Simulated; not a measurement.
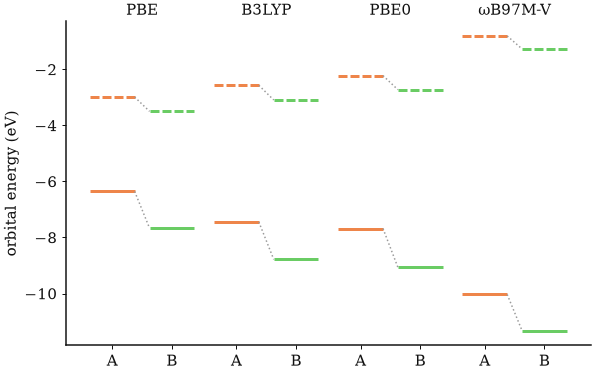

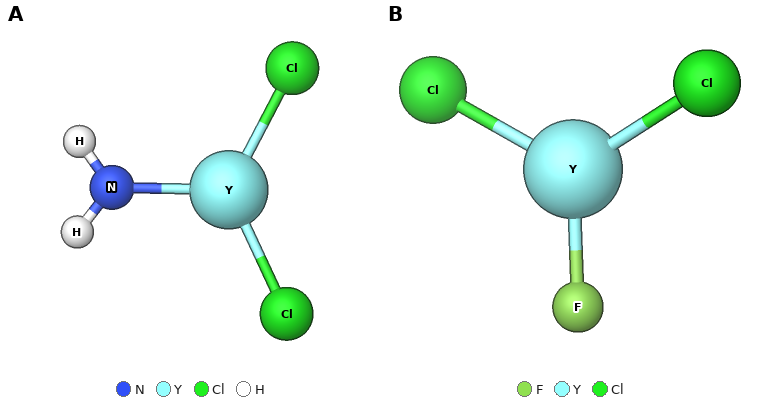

One change: A, YNH₂Cl₂ (SMILES [NH2][Y]([Cl])[Cl]), becomes B, YCl₂F (SMILES [F][Y]([Cl])[Cl]). NH₂ on Y is replaced by F. HOMO (solid) and LUMO (dashed) computed in def2-TZVPP at PBE0-D4/def2-TZVP geometries, both minima by their frequencies, gas phase.

### What does the change do to HOMO and LUMO?

PBE: the HOMO falls by 1.31 eV, the LUMO falls by 0.51 eV, and the separation goes from 3.37 to 4.17 eV. B3LYP: the HOMO falls by 1.34 eV, the LUMO falls by 0.52 eV, and the separation goes from 4.88 to 5.69 eV. PBE0: the HOMO falls by 1.39 eV, the LUMO falls by 0.50 eV, and the separation goes from 5.46 to 6.34 eV. ωB97M-V: the HOMO falls by 1.30 eV, the LUMO falls by 0.46 eV, and the separation goes from 9.23 to 10.06 eV.

### Do the functionals agree on the effect?

They agree on the direction for both levels; the HOMO shift lies between −1.39 and −1.30 eV and the LUMO shift between −0.52 and −0.46 eV, while the separations themselves differ by up to 5.9 eV between functionals.

Known limits of this run: core potentials past krypton.
